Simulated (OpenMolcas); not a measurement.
## Single-point calculation of C$_{3}$H$_{11}$AlO (part 1 of 2)

The run: single-point calculation of C$_{3}$H$_{11}$AlO. Method and program: MC-PDFT (tPBE)/6-31G* (OpenMolcas 26.06).

A bond length was changed on purpose from its optimised value.

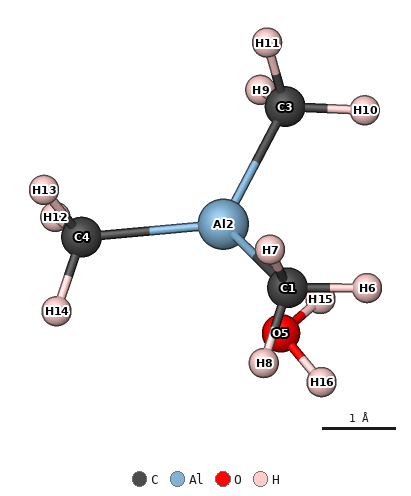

Fig. 1: The structure (ball-and-stick view, seen at a tilt; atoms are numbered from 1 in the order of the input). Sticks mark near contacts. Bond lengths as drawn: Al–C 1.97 to 1.98 Å, C–H 1.10 Å and H–O 0.96 Å.

### Input file
```
&GATEWAY
 BasLib=$CurrDir
 BasisSet
 C.6-31Gs....
 C1 -0.434918 0.600243 -1.909675 angstrom
 C3 1.901992 0.531503 0.543515 angstrom
 C4 -0.007688 -2.194007 -0.054435 angstrom
 End of Basis
 BasisSet
 Al.6-31Gs....
 Al2 0.288642 -0.263397 -0.282545 angstrom
 End of Basis
 BasisSet
 O.6-31Gs....
 O5 -1.268240 0.678630 1.227590 angstrom
 End of Basis
 BasisSet
 H.6-31Gs....
 H6 -0.382688 1.695213 -1.883715 angstrom
 H7 0.134012 0.291773 -2.794225 angstrom
 H8 -1.476148 0.322733 -2.114685 angstrom
 H9 2.046612 0.221033 1.585595 angstrom
 H10 1.910362 1.627743 0.520065 angstrom
 H11 2.804592 0.211223 0.010635 angstrom
 H12 0.186462 -2.528087 0.970225 angstrom
 H13 0.657172 -2.774537 -0.704245 angstrom
 H14 -1.030648 -2.492237 -0.307145 angstrom
 H15 -0.808840 1.221910 1.877580 angstrom
 H16 -1.880870 1.252980 0.754900 angstrom
 End of Basis

&SEWARD

&RASSCF
 FileOrb=$CurrDir/step2.RasOrb
 Spin=1
 Nactel=8 0 0
 Inactive=21
 Ras2=8
 OrbListing=Few
 OrbAppear=Compact

&MCPDFT
 KSDFT=T:PBE
```

Launched with:
```bash
export MOLCAS_MEM=1860
pymolcas step7.input > step7.log
```

### Log
```
--- Start Module: gateway ---

                                              &GATEWAY

                       available to each process: 1.9 GB of memory, 1 thread

 Basis Set     1 Label: C.6-31GS....
 Basis set is read from library:.
 basistype.tbl is not found

 Basis Set     2 Label: AL.6-31GS....
 Basis set is read from library:.
 basistype.tbl is not found

 Basis Set     3 Label: O.6-31GS....
 Basis set is read from library:.
 basistype.tbl is not found

 Basis Set     4 Label: H.6-31GS....
 Basis set is read from library:.
 basistype.tbl is not found

++    Symmetry information:
      ---------------------

                    Character Table for C1

                             E
                    a        1  x, y, xy, Rz, z, xz, Ry, yz, Rx, I
--

++    Basis set information:
      ----------------------

      Basis set label: C.6-31GS.........

      Electronic valence basis set:
      ------------------
      Associated Effective Charge   6.000000 au
      Associated Actual Charge      6.000000 au
      Nuclear Model: Point charge

      Shell  nPrim  nBasis  Cartesian Spherical Contaminant
         s      10       3        X
         p       4       2        X
         d       1       1                 X

      Basis set label: AL.6-31GS.........

      Electronic valence basis set:
      ------------------
      Associated Effective Charge  13.000000 au
      Associated Actual Charge     13.000000 au
      Nuclear Model: Point charge

      Shell  nPrim  nBasis  Cartesian Spherical Contaminant
         s      16       4        X
         p      10       3        X
         d       1       1                 X

      Basis set label: O.6-31GS.........

      Electronic valence basis set:
      ------------------
      Associated Effective Charge   8.000000 au
      Associated Actual Charge      8.000000 au
      Nuclear Model: Point charge

      Shell  nPrim  nBasis  Cartesian Spherical Contaminant
         s      10       3        X
         p       4       2        X
         d       1       1                 X

      Basis set label: H.6-31GS.........

      Electronic valence basis set:
      ------------------
      Associated Effective Charge   1.000000 au
      Associated Actual Charge      1.000000 au
      Nuclear Model: Point charge

      Shell  nPrim  nBasis  Cartesian Spherical Contaminant
         s       4       2        X
--

++    Molecular structure info:
      -------------------------

                    ************************************************
                    **** Cartesian Coordinates / bohr, angstrom ****
                    ************************************************

     Center  Label                x              y              z                     x              y              z
        1      C1              -0.821876       1.134295      -3.608763             -0.434918       0.600243      -1.909675
        2      C3               3.594244       1.004395       1.027094              1.901992       0.531503       0.543515
        3      C4              -0.014528      -4.146072      -0.102867             -0.007688      -2.194007      -0.054435
        4      AL2              0.545454      -0.497748      -0.533933              0.288642      -0.263397      -0.282545
        5      O5              -2.396626       1.282425       2.319809             -1.268240       0.678630       1.227590
        6      H6              -0.723176       3.203488      -3.559705             -0.382688       1.695213      -1.883715
        7      H7               0.253246       0.551371      -5.280320              0.134012       0.291773      -2.794225
        8      H8              -2.789515       0.609877      -3.996175             -1.476148       0.322733      -2.114685
        9      H9               3.867536       0.417692       2.996340              2.046612       0.221033       1.585595
       10      H10              3.610061       3.075988       0.982780              1.910362       1.627743       0.520065
       11      H11              5.299911       0.399154       0.020097              2.804592       0.211223       0.010635
       12      H12              0.352362      -4.777392       1.833460              0.186462      -2.528087       0.970225
       13      H13              1.241875      -5.243115      -1.330830              0.657172      -2.774537      -0.704245
       14      H14             -1.947642      -4.709645      -0.580420             -1.030648      -2.492237      -0.307145
       15      H15             -1.528486       2.309075       3.548112             -0.808840       1.221910       1.877580
       16      H16             -3.554329       2.367789       1.426554             -1.880870       1.252980       0.754900

                    *************************************************
                    **** InterNuclear Distances / bohr, angstrom ****
                    *************************************************

     Atom centers         bohr        angstrom
   16 H16       5 O5      1.821042        0.963654
   15 H15       5 O5      1.821100        0.963685
   12 H12       3 C4      2.069429        1.095094
   14 H14       3 C4
   11 H11       2 C3      2.071149        1.096005
    7 H7        1 C1      2.071181        1.096022
   13 H13       3 C4      2.071218        1.096041
    6 H6        1 C1      2.072127        1.096522
   10 H10       2 C3
    8 H8        1 C1      2.072850        1.096905
    9 H9        2 C3      2.072882        1.096922
   16 H16      15 H15     2.934024        1.552618
   11 H11       9 H9      3.303039        1.747893
    8 H8        7 H7      3.303157        1.747955
    7 H7        6 H6      3.308722        1.750900
   11 H11      10 H10     3.308745        1.750913
   14 H14      13 H13     3.319748        1.756735
   13 H13      12 H12     3.319768        1.756746
   14 H14      12 H12     3.334880        1.764743
    8 H8        6 H6      3.344710        1.769944
   10 H10       9 H9      3.344736        1.769958
    4 AL2       3 C4      3.716136        1.966494
    4 AL2       1 C1      3.740018        1.979132
    4 AL2       2 C3      3.740101        1.979176
    5 O5        4 AL2     4.468635        2.364700
   13 H13       4 AL2     4.861950        2.572833
    7 H7        4 AL2     4.869726        2.576948
   11 H11       4 AL2     4.869932        2.577057
   12 H12       4 AL2     4.894607        2.590115
   14 H14       4 AL2     4.894668        2.590147
    8 H8        4 AL2     4.933151        2.610511
    9 H9        4 AL2     4.933263        2.610570
    6 H6        4 AL2     4.946092        2.617359
   10 H10       4 AL2
   15 H15       4 AL2     5.370528        2.841961
   16 H16       4 AL2     5.372433        2.842969
--

            Nuclear Potential Energy            228.91897696 au

--- Stop Module: gateway /rc=_RC_ALL_IS_WELL_ ---

--- Start Module: seward ---

                                              &SEWARD

                       available to each process: 1.9 GB of memory, 1 thread

               SEWARD will generate:
                  Multipole Moment integrals up to order  2
                  Kinetic Energy integrals
                  Nuclear Attraction integrals (point charge)
                  One-Electron Hamiltonian integrals
                  Velocity integrals
                  Orbital angular momentum around (  0.1509  -0.2089  -0.1497 )
                  Velocity quadrupole around (  0.1509  -0.2089  -0.1497 )
                  Two-Electron Repulsion integrals

                   Integrals are discarded if absolute value <: 1.00E-14
                   Integral cutoff threshold is set to       <: 1.00E-16

            Nuclear Potential Energy            228.91897696 au

      Basis set specifications :
      Symmetry species         a
      Basis functions           96

--- Stop Module: seward /rc=_RC_ALL_IS_WELL_ ---
--- Module seward spent 5 seconds ---

--- Start Module: rasscf ---

                                              &RASSCF

                       available to each process: 1.9 GB of memory, 1 thread

      Header of the ONEINT file:
      --------------------------

      OrdInt status: non-squared

      Cartesian coordinates in angstrom:
      -----------------------------------------------------
      No.  Label        X            Y            Z
      -----------------------------------------------------
       1   C1        -0.43491800   0.60024300  -1.90967500
       2   C3         1.90199200   0.53150300   0.54351500
       3   C4        -0.00768800  -2.19400700  -0.05443500
       4   AL2        0.28864200  -0.26339700  -0.28254500
       5   O5        -1.26824000   0.67863000   1.22759000
       6   H6        -0.38268800   1.69521300  -1.88371500
       7   H7         0.13401200   0.29177300  -2.79422500
       8   H8        -1.47614800   0.32273300  -2.11468500
       9   H9         2.04661200   0.22103300   1.58559500
      10   H10        1.91036200   1.62774300   0.52006500
      11   H11        2.80459200   0.21122300   0.01063500
      12   H12        0.18646200  -2.52808700   0.97022500
      13   H13        0.65717200  -2.77453700  -0.70424500
      14   H14       -1.03064800  -2.49223700  -0.30714500
      15   H15       -0.80884000   1.22191000   1.87758000
      16   H16       -1.88087000   1.25298000   0.75490000
      -----------------------------------------------------
      Nuclear repulsion energy =  228.91897696

++    Wave function specifications:
      -----------------------------

      Number of closed shell electrons          42
      Number of electrons in active shells       8
      Max number of holes in RAS1 space          0
      Max nr of electrons in RAS3 space          0
      Number of inactive orbitals               21
      Number of active orbitals                  8
      Number of secondary orbitals              67
      Spin quantum number                      0.0
      State symmetry                             1
--

++    Orbital specifications:
      -----------------------

      Symmetry species                           1
                                                 a
      Frozen orbitals                            0
      Inactive orbitals                         21
      Active orbitals                            8
      RAS1 orbitals                              0
      RAS2 orbitals                              8
      RAS3 orbitals                              0
      Secondary orbitals                        67
      Deleted orbitals                           0
      Number of basis functions                 96
--

++    CI expansion specifications:
      ----------------------------

      Number of CSFs                          1764
      Number of spin combinations             2485
      Number of determinants                  4900
      Number of root(s) required                 1
      Root chosen for geometry opt.              1
      CI root used                               1

      highest root included in the CI            1
      max. size of the explicit Hamiltonian    200
--

++    Optimization specifications:
      ----------------------------

      RASSCF algorithm: Conventional
      Maximum number of macro iterations       200
      Maximum number of SX iterations          100
      Threshold for RASSCF energy            1.000E-08
      Threshold for max MO rotation          1.000E-01
      Threshold for max BLB element          1.000E-04
      Level shift parameter                  5.000E-01
      Make Quasi-Newton update
--

      The MO-coefficients are taken from the file:
      step2.RasOrb
      Title: RASSCF average (pseudo-natural) orbitals

      Total molecular charge    0.00

      ************************************************************************************************************************
      *                                            Wave function control section                                             *
      ************************************************************************************************************************

                                         RASSCF iterations: Energy and convergence statistics
                                         ----------------------------------------------------

          iter iter root      energy       change     param      element    value   shift minimum  type update hh:mm:ss
 Nr of preliminary CI iterations:   4
        1   1    5    1  -436.84239534    0.00E+00  -5.66E-05   25  88 1 -1.31E-05   0.00   0.00    SX    NO    0:00:01
        2   1    4    1  -436.84239534   -2.97E-09  -2.02E-05   25  52 1 -2.59E-06   0.00   0.00    SX    NO    0:00:00
        3   1    4    1  -436.84239535   -5.03E-10  -1.12E-05   25  52 1 -9.54E-07   0.00   0.00    SX    NO    0:00:00
        4   4    5    1  -436.84239547   -1.26E-07* -4.87E-05   22  50 1 -9.22E-06   0.00   0.00    SX    NO    0:00:00
        5   1    4    1  -436.84239547   -1.69E-09   2.85E-05   22  50 1 -1.85E-06   0.00   1.46    QN   YES    0:00:00
      Convergence after  5 iterations
        6   1    4    1  -436.84239547   -2.98E-10   2.85E-05   11  68 1  1.11E-06   0.00   1.46    QN   YES    0:00:00

      ************************************************************************************************************************
                                                      Wave function printout:
                       occupation of active orbitals, and spin coupling of open shells (u,d: Spin up or down)
      ************************************************************************************************************************

      Note: transformation to natural orbitals
      has been made, which may change the order of the CSFs.

      printout of CI-coefficients larger than  0.05 for root  1
      energy=    -436.842395
      conf/sym  11111111     Coeff  Weight
             1  22220000  -0.98279 0.96587

      Natural orbitals and occupation numbers for root  1
      sym 1:   1.981129   1.987548   1.982290   1.979894   0.018991   0.024714   0.012399   0.013035

      ************************************************************************************************************************
      *                                                    Final results                                                     *
      ************************************************************************************************************************

++    Final optimization conditions:
      ------------------------------

      Average CI energy                            -436.84239547
      RASSCF energy for state  1                   -436.84239547
      Super-CI energy                                -0.00000000
      RASSCF energy change                            0.00000000
      Max change in MO coefficients              -1.617E-04
      Max non-diagonal density matrix element     2.854E-05
      Maximum BLB matrix element                  1.111E-06
      (orbital pair  11,  68 in symmetry   1)
      Norm of electronic gradient            7.287E-06
--

      Final state energy(ies):
      ------------------------

::    RASSCF root number  1 Total energy:   -436.84239547

++    Molecular orbitals:
      -------------------

      Pseudonatural active orbitals and approximate occupation numbers

      MOLECULAR ORBITALS FOR SYMMETRY SPECIES 1: a
```

The OpenMolcas run behind this (16 atoms in its input) took 15 s on one thread of Intel Xeon Platinum 8259CL (Skylake/Cascade Lake). The host was shared with other jobs, which can slow a run.
